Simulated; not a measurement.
# 1T-CaCl₂ bilayer: electron bands in an electric field

1T-CaCl₂ bilayer; a = 3.982 Å in the plane. An LDA calculation by the program (a plane-wave cutoff of 420 eV and 12 × 12 × 1 k-points). The field stands at right angles to the layer. Each panel has its zero at its own valence-band top.

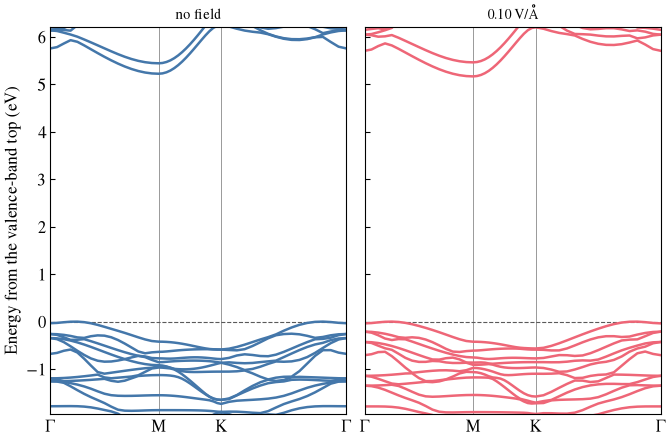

| field | gap on the path (eV) | smallest vertical gap (eV) | valence top | conduction bottom |
| --- | --- | --- | --- | --- |
| no field | 5.23 | 5.61 | between Γ and K (about 19 % of the way from Γ) | M |
| 0.10 V/Å | 5.17 | 5.54 | between Γ and M (about 25 % of the way from Γ) | M |

The gap on this path is largest with no field, 5.23 eV, and smallest with 0.10 V/Å, 5.17 eV. LDA as a rule gives too small a gap, so the measured one is probably larger.

Run times and hardware (LDA, CaCl2, 6 atoms, k-mesh 12×12×1, cutoff 420 eV), all on 2 threads of Intel Xeon 6975P-C (Granite Rapids), shared host:

| run | wall time |
| --- | --- |
| SCF, bands and DOS | 31 s |
| SCF and bands | 17 s |
